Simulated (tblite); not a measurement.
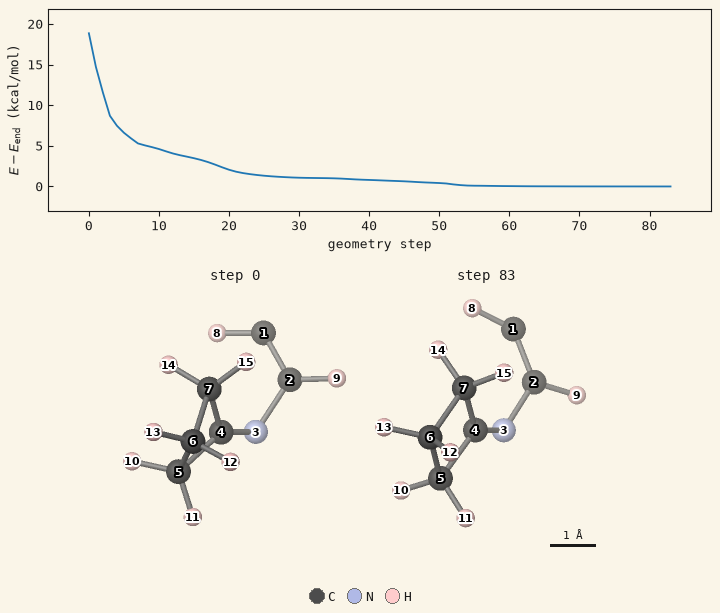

First and last geometry of a relaxation of C6H8N (multiplicity 2), with the history of the run. The picture is a ball-and-stick view, seen from a free direction.

Computed with GFN2-xTB geometry optimisation, gas phase in tblite. 

Read the history and describe the run.

It converged. The energy falls by 18.9 kcal/mol in 83 geometry steps. H9 moves most after the best rigid fit: 1.06 Å. Largest moves by element: H 1.06 Å, C 0.36 Å, N 0.09 Å. Near-neighbour distances that change, for instance: N3–C4 1.303 → 1.251 Å, C1–C2 1.323 → 1.300 Å, C4–C5 1.480 → 1.502 Å, C2–N3 1.425 → 1.405 Å. Bond angles that change, for instance: C2–C1–H8 122.0° → 135.5°, C2–N3–C4 115.7° → 125.9°, N3–C2–H9 121.6° → 111.5°. Among other motions, torsion angles change about C2–N3 by about 30°. Cost: 0.33 s on 1 thread of Arm Neoverse V2 (shared host).
